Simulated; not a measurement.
C2HSi2 (SMILES C1=C2[Si]=[Si]12) (doublet)

```xyz
5

C    -0.0839   -1.4865   -0.8786
C     0.0265   -0.6765   -1.9443
Si    0.8768   -0.2551   -3.4859
Si    1.3544   -2.1379   -1.9227
H    -0.6809   -1.6301    0.0292
```

Geometry: PBE-D3(BJ)/def2-SVP.

Method: isolated molecule in a Gaussian basis; Kohn-Sham density functional theory, functional PBE0.

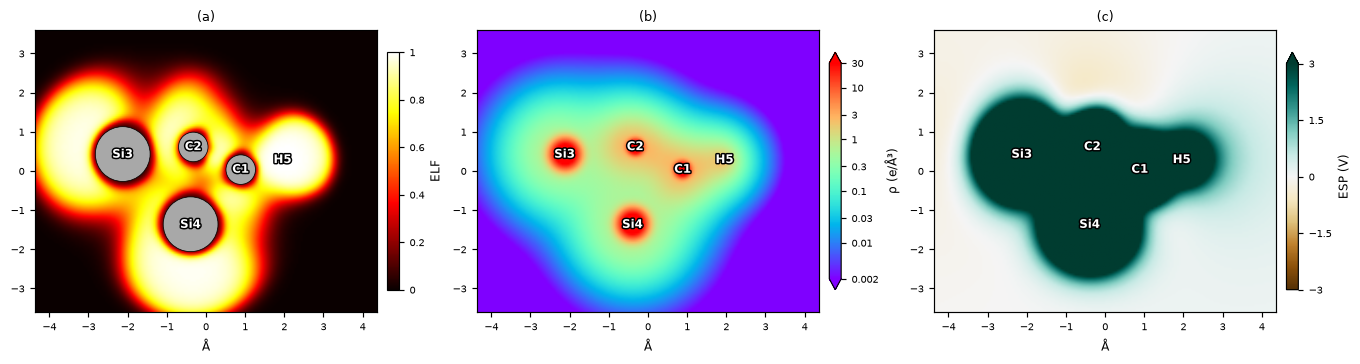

Figure 1. (a) electron localisation function; (b) total electron density; (c) electrostatic potential on the molecular plane. Grey discs cover the atomic cores in the ELF map.

Question: Read the bonding off the picture.

Answer: The section cuts through C, Si and H sites.
C–C (1.34 Å): the density is about 2.2 e/Å³ at the midpoint; the ELF peaks at about 0.90 between the atoms; a short, multiple covalent bond.
C–Si (1.81 Å): ρ at the midpoint is about 0.91 e/Å³; the ELF peaks at about 0.90 between the atoms; a covalent bond.
Si–Si (2.49 Å): ρ is about 0.46 e/Å³ halfway; the ELF peaks at about 0.75 between the atoms: localised, covalent bonding.
C–H (1.10 Å): the density is about 2 e/Å³ at the midpoint; the ELF climbs to about 1 towards the hydrogen, as it does in any bond to H (an ordinary covalent bond to hydrogen).
C–Si (1.89 Å): ρ is about 0.81 e/Å³ halfway; the ELF peaks at about 0.80 between the atoms: a covalent bond.
The ELF also peaks beside Si4 and Si3, away from the bonds: non-bonding electrons, paired or unpaired.
In this plane, outside the dense part of the molecule, the potential is most negative (−0.5 V) near C2.

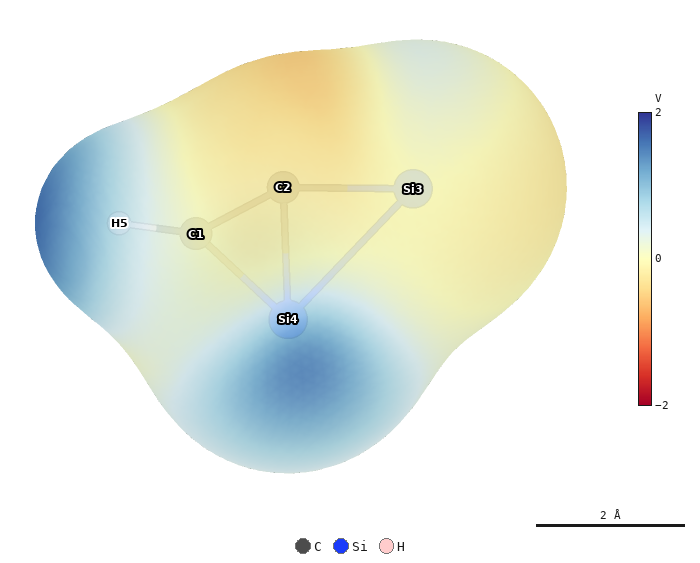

Figure 2. The electrostatic potential painted on the density surface at 0.002 e/bohr³, seen at a tilt; red is negative and blue positive.

Question: Where is the surface potential most negative and most positive?

Answer: The most negative region (about −0.5 V) lies over C2, the most positive (about +1.6 V) over H5.

Question: How polar is the molecule by this calculation?

Answer: Its dipole moment is 1.67 D.

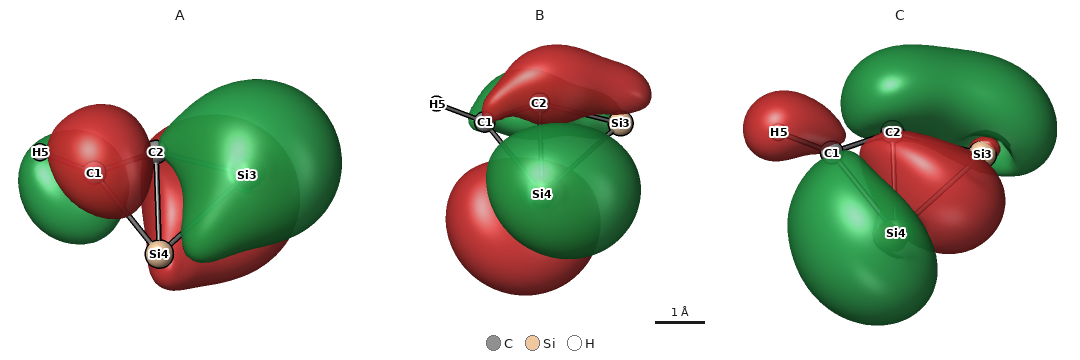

Figure 3. Three frontier orbitals at ±0.08 Å⁻³ᐟ² (green and red are the two phases), in no order.

Question: Order the three orbitals by energy and name them. All are α orbitals.

Answer: C is the HOMO−1 (α) (−7.31 eV). By Hirshfeld shares it lies mainly on Si4 (about 35 %), Si3 (about 25 %), C2 (about 25 %) and C1 (about 10 %); it is symmetric in the molecular plane (an in-plane orbital: σ, lone-pair or in-plane π type). A is the HOMO (α) (−5.39 eV). By Hirshfeld shares it lies mainly on Si3 (about 55 %), C1 (about 20 %) and C2 (about 10 %); it changes sign across the molecular plane (π type); π-bonding across C2–Si4; π-antibonding (a node) across C1–C2 and C1–Si4. B is the LUMO (α) (−2.38 eV). Its weight (Hirshfeld) is mainly on Si4 (about 75 %), C2 (about 10 %) and Si3 (about 10 %); it changes sign across the molecular plane (π type); π-bonding across C2–Si3.

Question: What is the gap between the highest occupied and lowest empty α orbitals?

Answer: 3.01 eV between the orbital energies.

Run time: the run behind this (5 atoms in its input) took 7.5 s of wall time on one thread of Intel Xeon 6975P-C (Granite Rapids). Command: `dft run input.yaml --threads 1 --pin off --max-ram 2610MiB --events-out events.jsonl --progress --plain --runs-dir runs`. The host was shared with other jobs. The program was a development build.
